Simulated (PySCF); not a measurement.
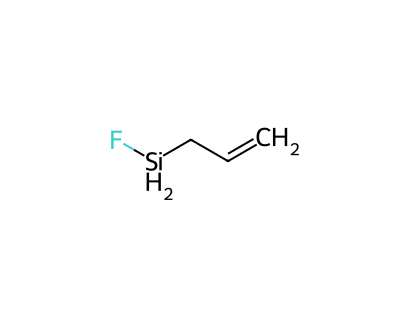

A structural formula.

**Write the SMILES.**

C=CC[SiH2]F

**What is the molecular formula?**

C3H7FSi.

**An optimisation with PBE0-D3(BJ)/def2-SVP gave a structure of which point group?**

C1. Other conformers may differ.

The parts below concern this one geometry. Atoms keep their numbers from picture to picture. Computed geometry: PBE0-D3(BJ)/def2-SVP optimisation. No frequency run is at hand to confirm it as a minimum.

### Geometry

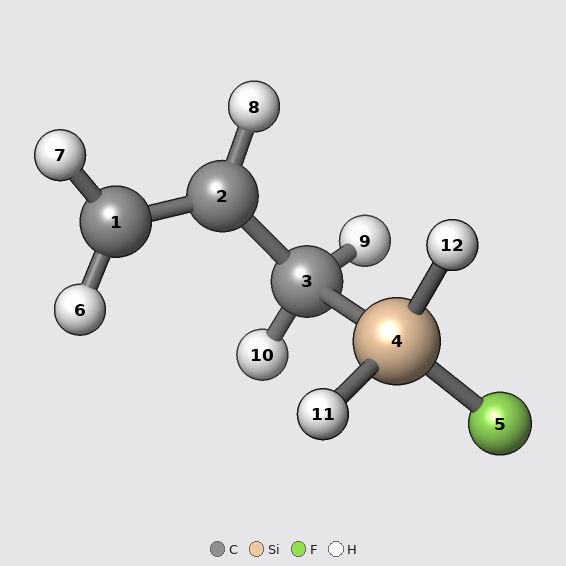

The atoms are numbered. No frequency run is at hand to confirm it as a minimum.

Which atoms are bonded, and how long are the bonds?

```csv
bond,length (Å),order
C1–C2,1.336,double
C1–H6,1.095,single
C1–H7,1.093,single
C2–C3,1.496,single
C2–H8,1.097,single
C3–Si4,1.876,single
C3–H9,1.102,single
C3–H10,1.102,single
Si4–F5,1.630,single
Si4–H11,1.489,single
Si4–H12,1.490,single
```

### NMR shielding

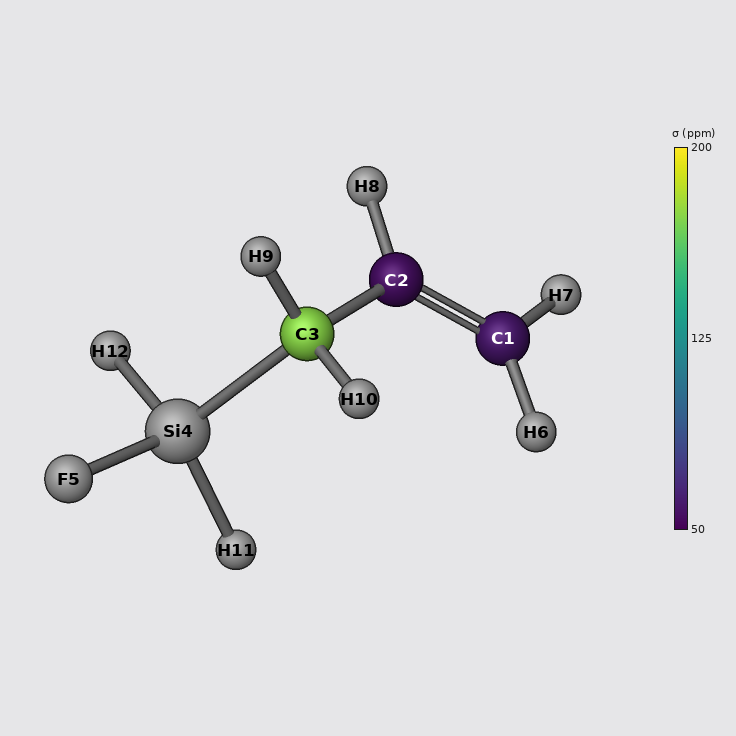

Atoms are coloured by their isotropic NMR shieldings (C only, the others grey). No frequency run is at hand to confirm it as a minimum. Method: GIAO PBE0/pcSseg-0 NMR shielding, non-relativistic, gas phase (PySCF 2.14.0).

List the isotropic NMR shieldings of the C atoms.

```tsv
atom	σ (ppm)
C1	59.7
C2	56.1
C3	173.6
```

### Electronic properties

No frequency run is at hand to confirm it as a minimum. Properties computed with PBE0/def2-TZVP, gas phase (PySCF 2.14.0).

**Estimate the dipole moment.**

1.54 D.

**Estimate the HOMO–LUMO gap.**

7.15 eV.

**Estimate the HOMO energy (Kohn–Sham orbital).**

−7.40 eV.

### Charges

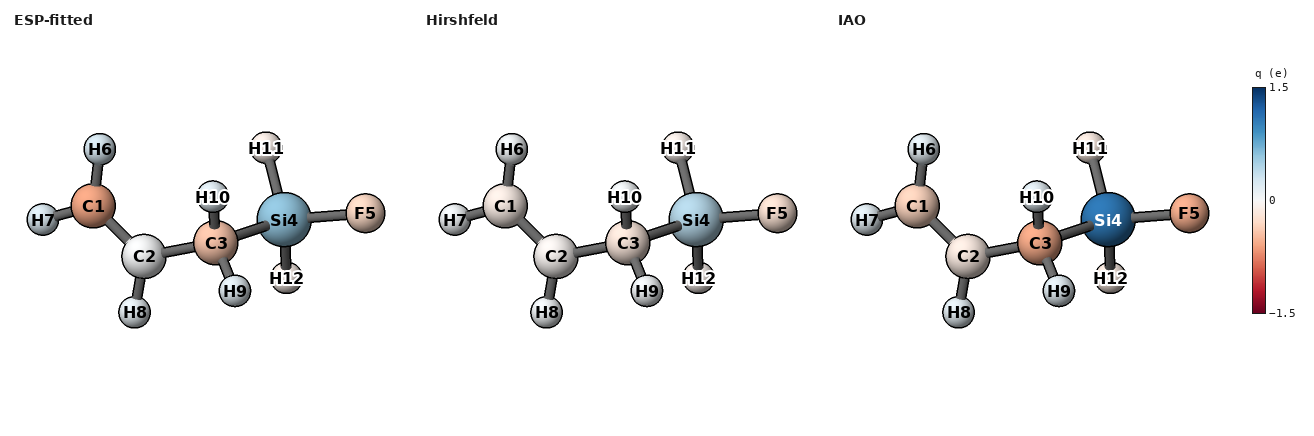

Atomic charges of one calculation by 3 schemes, on one colour scale. No frequency run is at hand to confirm it as a minimum. Method: PBE0/aug-cc-pVDZ (PySCF 2.14.0).

**Which scheme gives the most polar picture (largest mean size of the charges)?**

The IAO charges are the largest in size here, and the Hirshfeld charges the smallest.

**On which atom do the schemes disagree most?**

On Si4 (from 0.43 to 1.07 e).

List the charges (e), one line for each set of equivalent atoms.

```json
{"atom": "C1", "ESP-fitted": "−0.58", "Hirshfeld": "−0.11", "IAO": "−0.34"}
{"atom": "C2", "ESP-fitted": "0.02", "Hirshfeld": "−0.04", "IAO": "−0.13"}
{"atom": "C3", "ESP-fitted": "−0.41", "Hirshfeld": "−0.17", "IAO": "−0.57"}
{"atom": "Si4", "ESP-fitted": "0.59", "Hirshfeld": "0.43", "IAO": "1.07"}
{"atom": "F5", "ESP-fitted": "−0.30", "Hirshfeld": "−0.22", "IAO": "−0.54"}
{"atom": "H6", "ESP-fitted": "0.23", "Hirshfeld": "0.05", "IAO": "0.15"}
{"atom": "H7", "ESP-fitted": "0.21", "Hirshfeld": "0.05", "IAO": "0.16"}
{"atom": "H8", "ESP-fitted": "0.12", "Hirshfeld": "0.05", "IAO": "0.15"}
{"atom": "H9", "ESP-fitted": "0.15", "Hirshfeld": "0.06", "IAO": "0.16"}
{"atom": "H10", "ESP-fitted": "0.17", "Hirshfeld": "0.06", "IAO": "0.16"}
{"atom": "H11", "ESP-fitted": "−0.10", "Hirshfeld": "−0.07", "IAO": "−0.13"}
{"atom": "H12", "ESP-fitted": "−0.10", "Hirshfeld": "−0.07", "IAO": "−0.14"}
```

Wall time of the runs with 12 atoms in the input: PBE0/pcSseg-0 NMR shielding, 4 s; PBE0/aug-cc-pVDZ NMR shielding, 15 s; PBE0/def2-TZVP NMR shielding, 17 s; PBE0-D3(BJ)/def2-SVP geometry optimisation, 47 s. They ran on one thread of Arm Neoverse V1. This isn't a like-for-like benchmark. The hosts were shared with other jobs.
